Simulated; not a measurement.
# Calculations on BH4F

Part 1: Relaxation

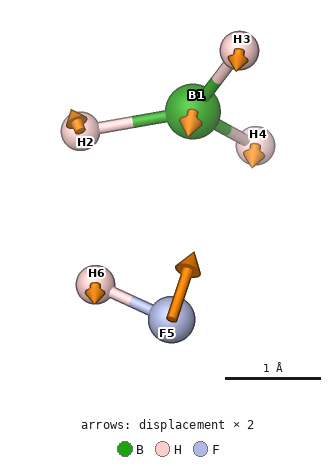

This is a relaxation of BH$_{4}$F. The starting structure is drawn; orange arrows show the displacements, magnified 2 times. The two geometries are superimposed by the best rigid fit.

Style: ball-and-stick. Shown from a free direction.

The run was meant to prepare an end point of a later path (reaction) calculation, from a guessed geometry; whether the relaxed structure still is that end point isn't judged here.

Method: RKS r2SCAN/def2-SVP.

Input
```yaml
crystal:
  periodic: [false, false, false]
  atoms:
    - { symbol: B, position_ang: [-0.005489, 0.256257, -0.014363] }
    - { symbol: H, position_ang: [-0.004774, 0.399879, 1.178622] }
    - { symbol: H, position_ang: [1.041529, 0.253005, -0.607584] }
    - { symbol: H, position_ang: [-1.053275, 0.20637, -0.603279] }
    - { symbol: F, position_ang: [0.074953, -2.088962, 0.878368] }
    - { symbol: H, position_ang: [0.052955, -1.42915, 1.528635] }
basis:
  gaussian: { orbitals: def2-SVP }
hamiltonian:
  xc: r2scan
relax:
  f_tol: 0.03
  max_steps: 50
output:
  orbitals: {}
```

Launched with:
```bash
dft run input.yaml --threads 1 --pin off --max-ram 2048MiB --backend cpu --events-out ev --progress --plain --runs-dir out
```

Question: Describe the change and its energy.

Answer: After 8 geometry steps the energy has fallen by 3.34 kcal/mol. The largest force component goes from 0.35 to 0.0021 eV/Å. F5 moves most after the best rigid fit: 0.43 Å. By element the largest moves are F 0.43 Å, B 0.16 Å, H 0.15 Å. Some distances before and after: B1–F5 2.511 → 1.932 Å, B1–H2 1.202 → 1.215 Å, F5–H6 0.927 → 0.932 Å.

Part 2: Relaxation

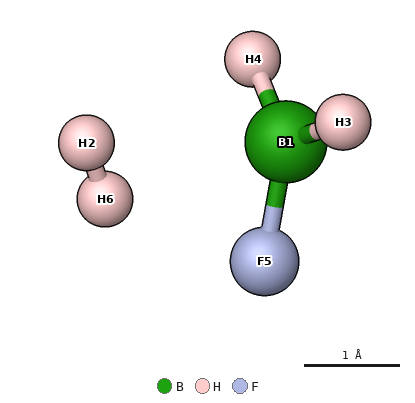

This is the input geometry for a relaxation of BH$_{4}$F. The picture is a ball-and-stick view, seen at a tilt.

The run was meant to prepare an end point of a later path (reaction) calculation, from a guessed geometry; whether the relaxed structure still is that end point isn't judged here.

Level of theory: RKS r2SCAN/def2-SVP.

Input file:
```yaml
crystal:
  periodic: [false, false, false]
  atoms:
    - { symbol: B, position_ang: [0.01675, -0.442446, -0.349651] }
    - { symbol: H, position_ang: [0.022277, 0.130788, 1.973235] }
    - { symbol: H, position_ang: [1.071482, 0.120608, -0.527022] }
    - { symbol: H, position_ang: [-1.061868, 0.071107, -0.536117] }
    - { symbol: F, position_ang: [0.044717, -1.718612, 0.003525] }
    - { symbol: H, position_ang: [0.012541, -0.564044, 1.796431] }
basis:
  gaussian: { orbitals: def2-SVP }
hamiltonian:
  xc: r2scan
relax:
  f_tol: 0.03
  max_steps: 50
```

Run as
```bash
dft run input.yaml --threads 1 --pin off --max-ram 2048MiB --backend cpu --events-out ev --progress --plain --runs-dir out
```

Predict the outcome.

Over 7 accepted moves (8 points after the start) the energy falls by 0.127 eV. Largest force component: 1.7 eV/Å at the start, 0.012 eV/Å at the end. The line search rejected the trial step at point 2 of the run, counted from 0. The forces were under the threshold at step 5 (counted from 0), but the run went on from there. H6 moves most after the best rigid fit: 0.44 Å. Largest moves by element: H 0.44 Å, F 0.34 Å, B 0.19 Å. Among the contacts that change: H2–H6 0.717 → 0.759 Å.

The structure at the end:

```xyz
6

B     0.0184   -0.4909   -0.5295
H     0.0143    0.2579    2.2359
H     1.0761    0.0868   -0.6268
H    -1.0630    0.0408   -0.6278
F     0.0463   -1.7964   -0.3265
H     0.0137   -0.5008    2.2352
```

After the run, drawn alike:

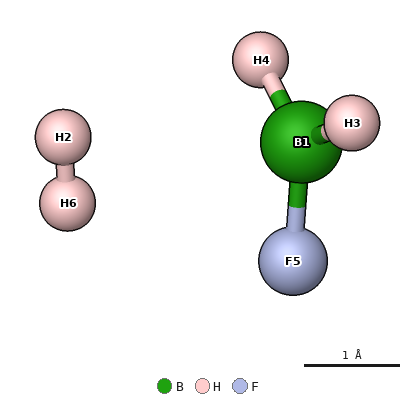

Part 3: Path

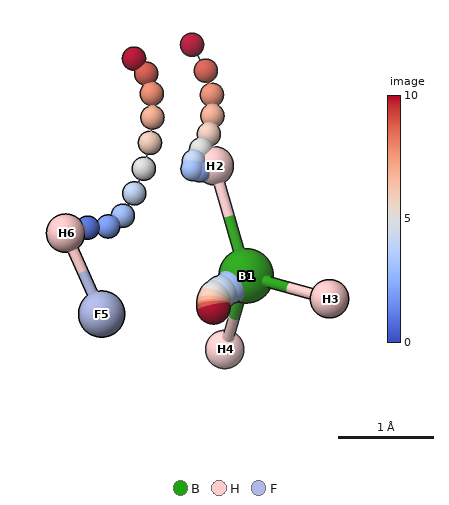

A nudged-elastic-band calculation for BH₄F. Images are numbered from 0 (start) to 10 (end). The start is drawn whole; smaller spheres mark the moving atoms (B, H) in the later images, joined by lines and coloured by the number of the image. The picture is a ball-and-stick view, seen at a tilt.

The calculation used RKS r2SCAN/def2-SVP. Settings: 9 movable images; climbing image; force threshold 0.03 eV/Å; iteration limit 60; starting path through a guess of the saddle point.

**What moves, how far, and at what cost in energy?**

Breaking: B1–H2 (1.22 → 1.31 at the top → 2.87 Å), F5–H6 (0.93 → 1.14 at the top → 2.87 Å). Forming: B1–F5 (1.93 → 1.65 at the top → 1.32 Å), H2–H6 (2.13 → 1.09 at the top → 0.76 Å). The highest point, image 3, lies 27.2 kJ/mol above the start and 146.3 kJ/mol above the end; the end is at −119.1 kJ/mol relative to the start. The band is converged. At the top, the vibrational analysis gives one imaginary mode (963i cm⁻¹), as a transition state must have.

Cost: 3.1 min on 1 thread of Arm Neoverse V1, with other jobs on the host, peak memory 0.1 GiB.
